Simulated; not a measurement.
# C2H5F2In (SMILES C[CH](F)[InH][F]): what the fields show

Input file:

```
crystal:
  periodic: [false, false, false]
  atoms:
    - {symbol: C, position_ang: [-0.945190, -0.923744, 0.076008]}
    - {symbol: C, position_ang: [0.419566, -0.432452, 0.485098]}
    - {symbol: F, position_ang: [0.526248, -0.427552, 1.875881]}
    - {symbol: In, position_ang: [0.865112, 1.541162, -0.310137]}
    - {symbol: F, position_ang: [0.376130, 1.420956, -2.219289]}
    - {symbol: H, position_ang: [-1.110913, -1.942102, 0.440876]}
    - {symbol: H, position_ang: [-1.022202, -0.926371, -1.014094]}
    - {symbol: H, position_ang: [-1.741219, -0.289686, 0.472330]}
    - {symbol: H, position_ang: [1.190915, -1.115183, 0.113002]}
    - {symbol: H, position_ang: [1.441554, 3.094962, 0.080325]}
basis:
  gaussian: {orbitals: def2-TZVPP}
hamiltonian: {xc: pbe0, dispersion: d4}
output: {orbitals: {seedname: orbitals}}
```

Run with:

```sh
dft run in.yaml --threads 4 --pin off --events-out ev --progress --plain --max-ram 10444MiB
```

Geometry: PBE0-D4/def2-TZVP; core potentials replace the inner electrons of In.

All numbers below come from RKS PBE0-D4/def2-TZVPP.

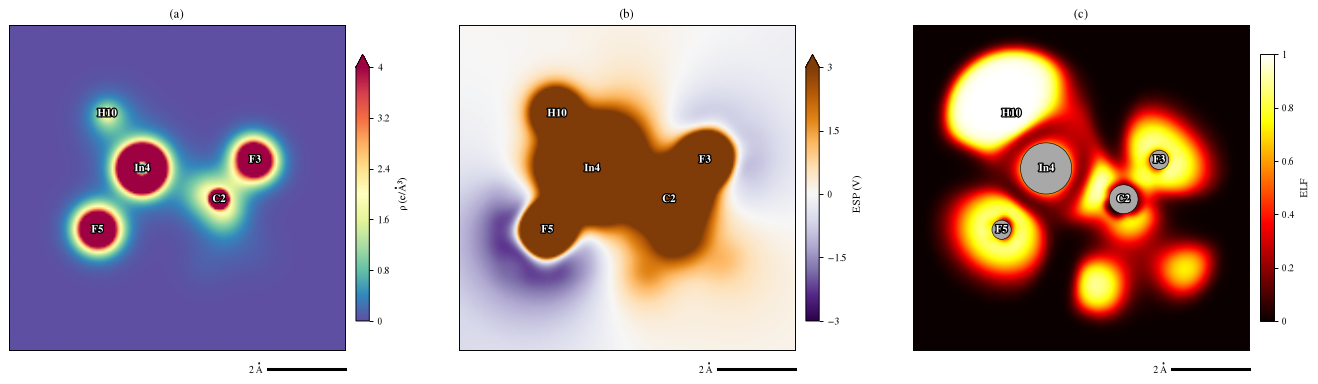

Figure 1. (a) electron density; (b) electrostatic potential; (c) electron localisation function on the plane of atoms C2, In4 and H10. Grey discs cover the atomic cores in the ELF map.

Question: What do the fields say about this system?

Answer:
- The section cuts through C, F, In and H sites.
- C–F (1.39 Å): ρ at the midpoint is about 2 e/Å³, with its minimum of 1.6 e/Å³ about 0.5 Å from C; the ELF peaks at about 0.80 between the atoms; a shared but strongly polarised pair.
- In–F (1.97 Å): the density is about 0.75 e/Å³ at the midpoint; the ELF peaks at about 0.85 in the valence shell of F, 0.6 Å from its nucleus, and drops to about 0.15 between the two atoms.
- C–In (2.17 Å): ρ is about 0.68 e/Å³ halfway; the ELF peaks at about 0.95 in the valence shell of C, 0.7 Å from its nucleus, and drops to about 0.20 between the two atoms.
- In–H (1.70 Å): the density is about 1.3 e/Å³ at the midpoint; the ELF climbs to about 1 towards the hydrogen.
- The ELF also peaks beside F5 and F3, away from the bonds: lone-pair regions.
- In this plane, outside the dense part of the molecule, the potential is most negative (−2.3 V) near F5.

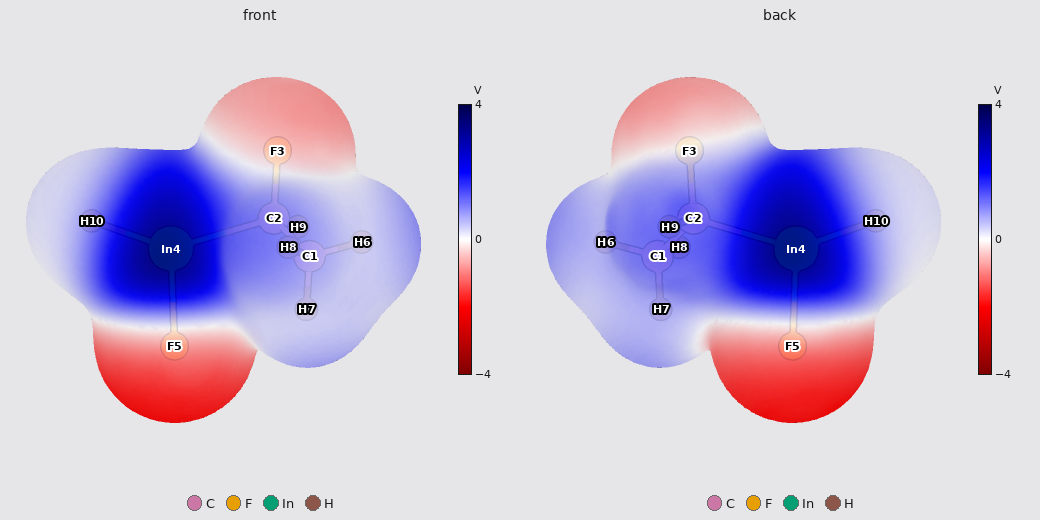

Figure 2. The electrostatic potential painted on the density surface at 0.002 e/bohr³, seen from the front and from behind; red is negative and blue positive.

Question: Where is the surface potential most negative and most positive?

Answer: The most negative region (about −1.9 V) lies over F5, the most positive (about +3.3 V) over In4.

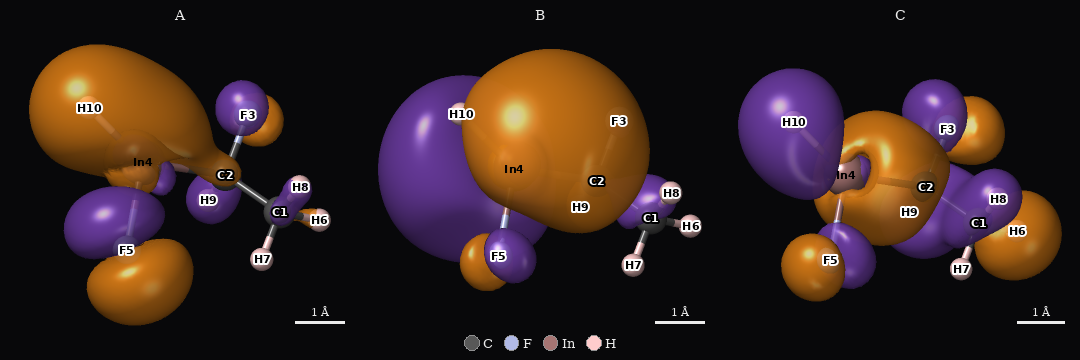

Figure 3. Three frontier orbitals at ±0.06 Å⁻³ᐟ² (orange and purple are the two phases), in no order.

Question: Which picture is the HOMO−1, the HOMO and the LUMO?

Answer: A is the HOMO−1 (−9.43 eV). Its weight (Hirshfeld) is mainly on F5 (about 55 %), In4 (about 25 %) and H10 (about 15 %). C is the HOMO (−7.63 eV). Its weight (Hirshfeld) is mainly on C2 (about 30 %), In4 (about 20 %), F3 (about 15 %), H10 (about 10 %), F5 (about 5 %) and C1 (about 5 %). B is the LUMO (−1.66 eV). It lies mainly on In4 (about 80 %).

Question: What is the HOMO–LUMO gap?

Answer: 5.97 eV between the orbital energies.

Time and hardware: the PBE0-D4/def2-TZVPP single point behind this (10 atoms in its input) took 1.1 s (wall time) on 4 threads of AMD EPYC 9R45. The host was shared with other jobs. The program was a development build.
